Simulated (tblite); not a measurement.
**Geometry relaxation of CF$_{2}$**

CF$_{2}$, SMILES F[C]F, computed with GFN2-xTB geometry optimisation, gas phase (tblite 0.8.0).

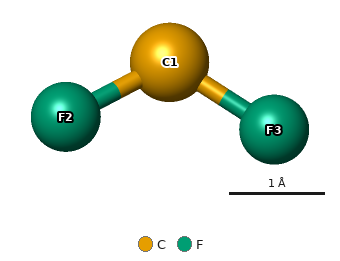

Fig. 1: The starting structure (ball-and-stick view, seen at a tilt; atoms are numbered from 1 in the order of the input).

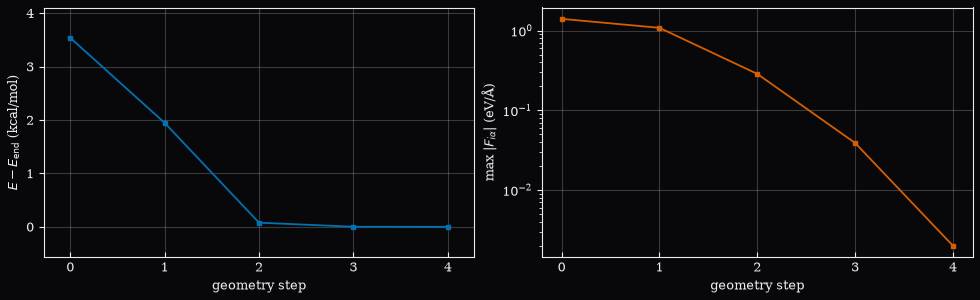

Fig. 2: Progress of the relaxation, step by step (steps are counted from 0).

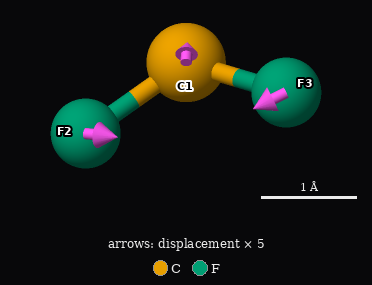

Fig. 3: The starting structure with the displacements as pink arrows, magnified 5 times (ball-and-stick view, seen at a tilt). The two geometries are laid on each other by the best rigid fit. The atom that moves furthest after the best rigid fit is F3 (0.079 Å). Largest moves by element: F 0.079 Å, C 0.057 Å. Among the contacts that change: C1–F3 1.316 → 1.302 Å, C1–F2 1.310 → 1.302 Å. Among the angles that change: F2–C1–F3 115.3° → 105.6°. The energy falls by 3.54 kcal/mol in 4 geometry steps. The largest force component goes from 1.4 to 0.002 eV/Å. (Atoms are counted from 1 in the order of the input.)

The input that produced these results follows, with the program's output.

## The input
```
{"job": {"kind": "relax", "xc": "GFN2-xTB", "basis": "xTB"}, "charge": 0, "multiplicity": 1}
C      0.681800     0.022000    -0.029200
F      1.343500     0.012900    -1.159700
F      1.422900     0.103900     1.055800
```

The first line tells a small driver script what to run in tblite; the rest is the geometry in Å.

Launched with:
```bash
OMP_NUM_THREADS=1 python <driver script> task.json out
```

## Log
```
step      E/eV     max force
  0    -312.38369    1.487
  1    -312.45276    1.139
  2    -312.53381    0.289
  3    -312.53711    0.040
  4    -312.53718    0.002
```

## Trajectory as extended XYZ (Å, eV, eV/Å), 5 frames, from step=0 to step=4
```
3
Properties=species:S:1:pos:R:3:forces:R:3 step=0 energy=-312.38369
C     0.6818    0.0220   -0.0292   -1.1470  -0.0530   0.1920
F     1.3435    0.0129   -1.1597    0.6690   0.0830   1.2160
F     1.4229    0.1039    1.0558    0.4770  -0.0300  -1.4080
3
Properties=species:S:1:pos:R:3:forces:R:3 step=1 energy=-312.45276
C     0.6654    0.0212   -0.0265   -0.7680  -0.0390   0.0380
F     1.3530    0.0141   -1.1424    0.4250   0.0640   1.0480
F     1.4297    0.1034    1.0357    0.3430  -0.0240  -1.0860
3
Properties=species:S:1:pos:R:3:forces:R:3 step=2 energy=-312.53381
C     0.6186    0.0189   -0.0239    0.1160   0.0040  -0.0500
F     1.3790    0.0179   -1.0791   -0.0850  -0.0140  -0.2370
F     1.4506    0.1020    0.9699   -0.0310   0.0100   0.2870
3
Properties=species:S:1:pos:R:3:forces:R:3 step=3 energy=-312.53711
C     0.6264    0.0192   -0.0249   -0.0090  -0.0010   0.0000
F     1.3744    0.0172   -1.0906    0.0060   0.0020   0.0390
F     1.4474    0.1023    0.9823    0.0040  -0.0010  -0.0390
3
Properties=species:S:1:pos:R:3:forces:R:3 step=4 energy=-312.53718
C     0.6255    0.0192   -0.0249   -0.0020   0.0000   0.0000
F     1.3749    0.0173   -1.0892    0.0010   0.0000   0.0000
F     1.4477    0.1023    0.9808    0.0010   0.0000   0.0000
```

## Results in brief

- outcome: converged
- total energy: −312.5372 eV
- hardware: 1 CPU thread, shared host
- peak memory: 0.38 GiB

Time and hardware: the GFN2-xTB geometry optimisation behind this (3 atoms in its input) took 0.01 s (wall time) on one thread of Arm Neoverse V2. The machine was shared with other jobs, which can slow a run.
